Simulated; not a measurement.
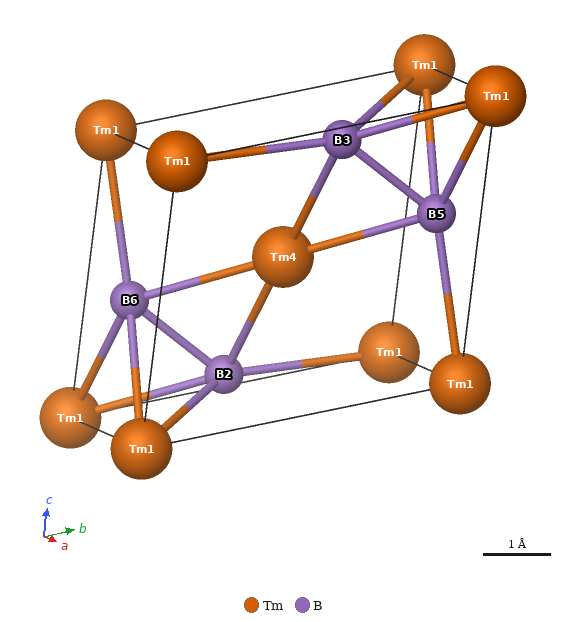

The input geometry (ball-and-stick view of the reduced cell, seen slightly off an axis; atoms are numbered from 1 in the order of the input). An atom can appear more than once, as a periodic image.

Run report: TmB2, single-point calculation (part 1 of 3)

- system: TmB2 (6 atoms in the cell)
- method: DFT LDA+U, scalar-relativistic, plane waves, PAW, Ueff = 6 eV on Tm f

The run did not end well. It belongs to a series of runs on one base structure; here: ferromagnetic, doubled cell. Figures and captions count atoms from 1; the log counts them from 0 in places.

The input
```yaml
crystal:
  lattice:
    - [3.3237909668, 0.0, 0.0]
    - [-1.6618954834, 2.8784874142, 3.598874765]
    - [0.0, 0.0, 7.19774953]
  atoms:
    - { symbol: Tm, position: [0.0, 0.0, 0.0], spin: 2.0 }
    - { symbol: B, position: [0.3333333333, 0.6666666667, 0.9166666667] }
    - { symbol: B, position: [0.6666666667, 0.3333333333, 0.0833333333] }
    - { symbol: Tm, position: [0.0, 0.0, 0.5], spin: 2.0 }
    - { symbol: B, position: [0.3333333333, 0.6666666667, 0.4166666667] }
    - { symbol: B, position: [0.6666666667, 0.3333333333, 0.5833333333] }
basis:
  ecutwfc: 420
  ecutrho_ratio: 4
kpoints:
  mp_grid: { grid: [10, 10, 10] }
hamiltonian:
  xc: lda
  hubbard: { sites: [{ species: Tm, l: f, u_eff: 6.0 }] }
scf:
  occupations: { method: gaussian, width: 0.05 }
  lower_state_search: "off"
output:
  forces: true
  stress: true
  eigenvalues: true
  populations: true
  hubbard: { sites: [{ species: Tm, l: f }] }
magnetization:
  spin_polarized: true
checkpoint:
  read: start.run
  write: ck
  compress: false
  write_wavefunctions: false
  write_every: 100000
```

Run on 4 threads of Arm Neoverse V1, 24 GiB of memory available, shared host.

Run as:
```bash
dft run input.yaml --threads 4 --pin off --max-ram 9216MiB --backend cpu --events-out ev --progress --plain --runs-dir out
```

Log
```
checkpoint.read: the saved state is not known to keep all of this run's symmetry; the run is made under 8 of its 16 symmetry operations, on 282 k-points of its mesh in the place of 171
Tm: projections on atomic orbitals take those of the free atom [Kr 4d10] 4f13 5s2 5p6 5d0 6s2, of charge +0.00 (hamiltonian.pseudopotentials.projection_atoms); the dataset's partial waves leave at most 2.0e-4 of an orbital's norm unspanned inside its sphere
B: projections on atomic orbitals take those of the free atom [He] 2s2 2p1, of charge +0.00 (hamiltonian.pseudopotentials.projection_atoms); the dataset's partial waves leave at most 3.0e-9 of an orbital's norm unspanned inside its sphere
Engine: dft, aarch64-unknown-linux-gnu
Pseudopotentials: kind: paw
Pseudopotential: Tm, paw, valence charge 23, recommended cutoff 420 eV (normal), Tm.paw
Pseudopotential: B, paw, valence charge 3, recommended cutoff 420 eV (normal), B.paw
Functional definition: SPW92
  exchange = slater_x
  correlation = pw_c
Crystal: 6 atoms, lattice volume = 68.864 Å³
Basis set: ecut = 420 eV, 1349 PW (Γ)
Bands: 38, of which v1, the nominal top of the filled ones, is band 29 counted from 1 (28 counted from 0)
Symmetry: 8 space group operations
k-points: 282 of 1000
Non-local potential: Tm, projectors of the file, l = 0: 3, l = 1: 2, l = 2: 2, l = 3: 3
Non-local potential: B, projectors of the file, l = 0: 2, l = 1: 2, l = 2: 1
PAW form: soft (Blöchl's): semilocal exchange-correlation on the pseudo side does not see the compensation charge
PAW frozen core: Tm, regenerated for the run's functional, and the local potential with it (the file was generated under x = pbe(κ = 0.804, μ = 0.2195149727645171), c = pbe(β = 0.06672455060314922))
PAW frozen core: B, regenerated for the run's functional, and the local potential with it (the file was generated under x = pbe(κ = 0.804, μ = 0.2195149727645171), c = pbe(β = 0.06672455060314922))
PAW one-centre angular grid: Tm, 590 points (default); XC on 64 Gauss nodes
PAW one-centre angular grid: B, 110 points (default); XC on 64 Gauss nodes
Initial density: read from a saved state, or passed on in memory by an earlier SCF of this step, an earlier step, the calling program or the single point that the run made first
Starting moments: Σ|m| = 4 μB on 2 of 6 sites; this step starts from the density that it was given
Initial wavefunctions: pseudopotential atomic-orbital guess
Functional: x = slater, c = lda
iter 1 solved again at ethr=1.07e-6 eV; its pass at ethr=3.10e-3 eV (dr2=6.23e-4 eV) is discarded
```

The LDA+U single point behind this (6 atoms in its input) was stopped at its time limit after 6.5 min of wall time on 4 threads of Arm Neoverse V1. The machine was shared, and the program was a development build.
